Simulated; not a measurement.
# The band structure of PtSeS

A single layer of PtSeS with a hexagonal cell, 2.6 Å from its lowest to its highest nuclei, a = 3.624 Å in the plane. The bands below were taken from a PBE calculation by the program (a plane-wave cutoff of 420 eV and 6 × 6 × 1 k-points). Dots are the computed points. Zero is the top of the valence band.

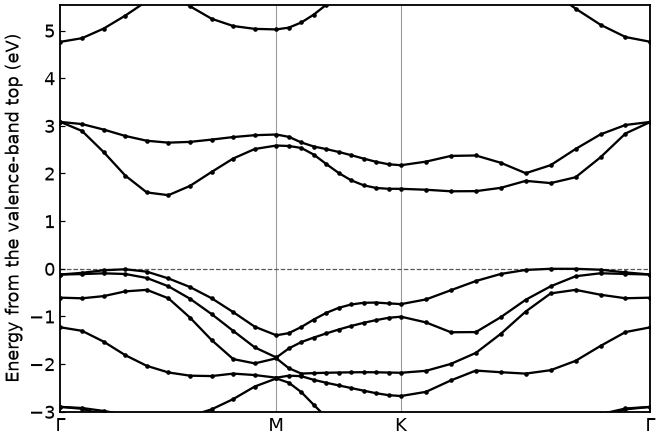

On the lines shown, the highest filled state is between Γ and K (about 40 % of the way from Γ), the lowest empty one between M and Γ (about 50 % of the way from M). That makes an indirect gap of 1.54 eV. Vertical transitions start at 1.66 eV, between Γ and M (about 40 % of the way from Γ). Another maximum, between Γ and M (about 30 % of the way from Γ), lies only 10 meV lower. Gaps from PBE tend to fall short of measured ones, often by a third or more. Spin–orbit coupling is left out.

| point | highest filled (eV) | lowest empty (eV) | difference (eV) |
| --- | --- | --- | --- |
| Γ | −0.12 | 3.08 | 3.20 |
| M | −1.40 | 2.59 | 3.98 |
| K | −0.74 | 1.68 | 2.42 |

Run time: 4.8 s on 8 threads of Arm Neoverse V1, shared host (SCF and bands, PBE, PtSeS, 3 atoms, k-mesh 6×6×1, cutoff 420 eV).
